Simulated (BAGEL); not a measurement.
**CH4AlFO (SMILES [CH3][Al]([OH])[F]): HF/6-31G(d) (density fitting with qzvpp-jkfit, spherical functions)**

Aim: the energy change on altering one bond length of CH4AlFO at HF/6-31G* (density fitting with qzvpp-jkfit, spherical functions), from 2 runs. 

The calculation is run with BAGEL 1.2.2.

2 further runs of the same task are left out: 1 that didn't finish, 1 set aside as unsound or not needed.

## 1. The structure to begin with

CH4AlFO has 8 atoms, charge 0, and is taken as a singlet. As SMILES, `[CH3][Al]([OH])[F]`. The coordinates come from a PBE0-D4/def2-TZVP relaxation. This is one conformer, not always the lowest.

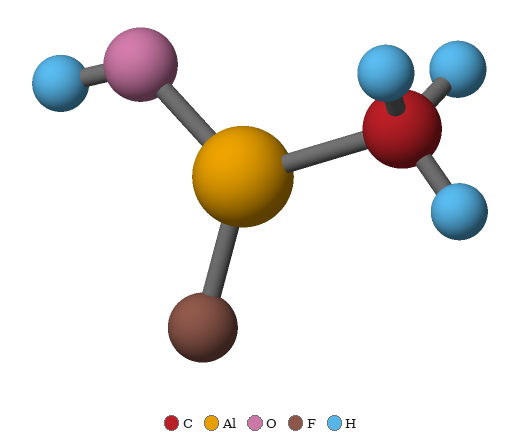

The structure, seen from a chosen angle (carbon red, aluminium amber, oxygen pink, fluorine brown, hydrogen blue).

## 2. The energy at HF/6-31G(d) (density fitting with qzvpp-jkfit, spherical functions)

File hf.json:

```json
{ "bagel": [

{
  "title": "molecule",
  "basis": "6-31gs.json",
  "df_basis": "qzvpp-jkfit",
  "angstrom": true,
  "geometry": [
    { "atom": "C", "xyz": [   -0.540500,    1.137000,   -0.105400 ] },
    { "atom": "Al", "xyz": [    0.133600,   -0.668900,   -0.198600 ] },
    { "atom": "O", "xyz": [    1.255200,   -1.228300,    0.933600 ] },
    { "atom": "F", "xyz": [   -0.366000,   -1.708800,   -1.383300 ] },
    { "atom": "H", "xyz": [    0.272900,    1.859000,   -0.220000 ] },
    { "atom": "H", "xyz": [   -0.998800,    1.329500,    0.868500 ] },
    { "atom": "H", "xyz": [   -1.283600,    1.335300,   -0.879800 ] },
    { "atom": "H", "xyz": [    1.619500,   -2.111800,    0.929100 ] }
  ]
},
{
  "title": "hf"
},
{
  "title": "print",
  "file": "orbitals.molden",
  "orbitals": true
}

]}
```

The basis set 6-31G* is read from a file made from the Basis Set Exchange's data (not shown).

Started as:

```bash
$ BAGEL_NUM_THREADS=1 BAGEL hf.json > hf.out
```

The log of the run:

```text
* using 1 threads per process

  ===============================================================
  ===============================================================

  *** Geometry ***

  { "atom" : "C", "xyz" : [     -1.021397,      2.148619,     -0.199177 ] },
  { "atom" : "Al", "xyz" : [      0.252467,     -1.264038,     -0.375300 ] },
  { "atom" : "O", "xyz" : [      2.371984,     -2.321151,      1.764248 ] },
  { "atom" : "F", "xyz" : [     -0.691640,     -3.229164,     -2.614058 ] },
  { "atom" : "H", "xyz" : [      0.515706,      3.513001,     -0.415740 ] },
  { "atom" : "H", "xyz" : [     -1.887458,      2.512391,      1.641227 ] },
  { "atom" : "H", "xyz" : [     -2.425652,      2.523351,     -1.662581 ] },
  { "atom" : "H", "xyz" : [      3.060411,     -3.990724,      1.755745 ] },

  Number of auxiliary basis functions:      429

  Since a DF basis is specified, we compute 2- and 3-index integrals:
    o Being stored without compression. Storage requirement is 0.016 GB

  Number of basis functions:       68
  Number of electrons      :       40

    * METHOD: MOLECULE                             0.15

  *** RHF ***

  === Nuclear Repulsion ===
   157.1934883848

      * DIIS with orbital gradients will be used.

  === RHF iteration (6-31gs.json) ===
      0       -456.23000723          0.02920364           0.04
      1       -456.42340549          0.01858879           0.03
      2       -456.53491331          0.00153276           0.03
      3       -456.53604033          0.00050945           0.03
      4       -456.53615800          0.00010372           0.03
      5       -456.53616579          0.00003685           0.03
      6       -456.53616659          0.00001612           0.03
      7       -456.53616677          0.00000268           0.03
      8       -456.53616678          0.00000065           0.03
      9       -456.53616678          0.00000026           0.03
     10       -456.53616678          0.00000011           0.03
     11       -456.53616678          0.00000003           0.03
     12       -456.53616678          0.00000001           0.03
     13       -456.53616678          0.00000000           0.03
    * SCF iteration converged.

    * Permanent dipole moment:
           (   -0.090932,    -0.052410,    -0.140993) a.u.

    * METHOD: HF                                   0.58

    * METHOD: PRINT                                0.01

  ===============================================================
```

Run time: 0.89 s. Hardware: 1 thread of Arm Neoverse V2, shared host; peak memory 0.088 GiB.

## 3. The distorted shape

File calc.json:

```json
{ "bagel" : [

{
  "title" : "molecule",
  "basis" : "6-31gs.json",
  "df_basis" : "qzvpp-jkfit",
  "angstrom" : true,
  "geometry" : [
    { "atom" : "C", "xyz" : [      -0.708757,       1.220919,      -0.275247 ] },
    { "atom" : "Al", "xyz" : [      -0.034657,      -0.584981,      -0.368447 ] },
    { "atom" : "O", "xyz" : [       1.255200,      -1.228300,       0.933600 ] },
    { "atom" : "F", "xyz" : [      -0.534257,      -1.624881,      -1.553147 ] },
    { "atom" : "H", "xyz" : [       0.104643,       1.942919,      -0.389847 ] },
    { "atom" : "H", "xyz" : [      -1.167057,       1.413419,       0.698653 ] },
    { "atom" : "H", "xyz" : [      -1.451857,       1.419219,      -1.049647 ] },
    { "atom" : "H", "xyz" : [       1.619500,      -2.111800,       0.929100 ] }
  ]
},

{
  "title" : "hf"
},

{
  "title" : "print",
  "file" : "orbitals.molden",
  "orbitals" : true
}

]}
```

The basis set 6-31G* is read from a file made from the Basis Set Exchange's data (not shown).

Started as:

```bash
$ BAGEL_NUM_THREADS=1 BAGEL calc.json > calc.out
```

The log of the run:

```text
* using 1 threads per process

  ===============================================================
  ===============================================================

  *** Geometry ***

  { "atom" : "C", "xyz" : [     -1.339357,      2.307203,     -0.520141 ] },
  { "atom" : "Al", "xyz" : [     -0.065492,     -1.105454,     -0.696264 ] },
  { "atom" : "O", "xyz" : [      2.371984,     -2.321151,      1.764248 ] },
  { "atom" : "F", "xyz" : [     -1.009599,     -3.070580,     -2.935022 ] },
  { "atom" : "H", "xyz" : [      0.197747,      3.671585,     -0.736704 ] },
  { "atom" : "H", "xyz" : [     -2.205418,      2.670975,      1.320263 ] },
  { "atom" : "H", "xyz" : [     -2.743612,      2.681935,     -1.983545 ] },
  { "atom" : "H", "xyz" : [      3.060411,     -3.990724,      1.755745 ] },

  Number of auxiliary basis functions:      429

  Since a DF basis is specified, we compute 2- and 3-index integrals:
    o Being stored without compression. Storage requirement is 0.016 GB

  Number of basis functions:       68
  Number of electrons      :       40

    * METHOD: MOLECULE                             0.15

  *** RHF ***

  === Nuclear Repulsion ===
   150.8494656277

      * DIIS with orbital gradients will be used.

  === RHF iteration (6-31gs.json) ===
      0       -456.19144851          0.02959258           0.03
      1       -456.37758248          0.02003841           0.03
      2       -456.51019050          0.00173212           0.04
      3       -456.51157254          0.00067747           0.04
      4       -456.51177227          0.00014258           0.04
      5       -456.51178524          0.00005023           0.04
      6       -456.51178704          0.00002074           0.04
      7       -456.51178744          0.00000371           0.03
      8       -456.51178745          0.00000115           0.03
      9       -456.51178745          0.00000055           0.04
     10       -456.51178745          0.00000021           0.03
     11       -456.51178745          0.00000008           0.03
     12       -456.51178745          0.00000004           0.03
     13       -456.51178745          0.00000001           0.03
     14       -456.51178745          0.00000000           0.03
    * SCF iteration converged.

    * Permanent dipole moment:
           (    0.205177,    -0.280676,     0.115335) a.u.

    * METHOD: HF                                   0.63

    * METHOD: PRINT                                0.01

  ===============================================================
```

It took 0.95 s on 1 thread of Arm Neoverse V2, shared host; peak memory 0.088 GiB.

## 4. Results

At HF/6-31G* (density fitting with qzvpp-jkfit, spherical functions):

| quantity | value |
| --- | --- |
| first shape: total energy | -456.53617 Eh |
| first shape: dipole moment | 0.45 D |
| first shape: HOMO energy | -12.08 eV |
| first shape: LUMO energy | 2.90 eV |
| first shape: HOMO–LUMO gap | 14.98 eV |
| distorted shape: total energy | -456.51179 Eh |
| distorted shape: dipole moment | 0.93 D |
| distorted shape: HOMO energy | -12.28 eV |
| distorted shape: LUMO energy | 2.50 eV |
| distorted shape: HOMO–LUMO gap | 14.78 eV |
| energy change with the Al2–O3 bond stretched from 1.689 to 1.942 Å | 0.663 eV |

What this shows: With the Al2–O3 bond stretched from 1.689 to 1.942 Å the energy rises by 0.66 eV (15.3 kcal/mol). The first shape isn't relaxed at this level, so the change isn't measured from a minimum.
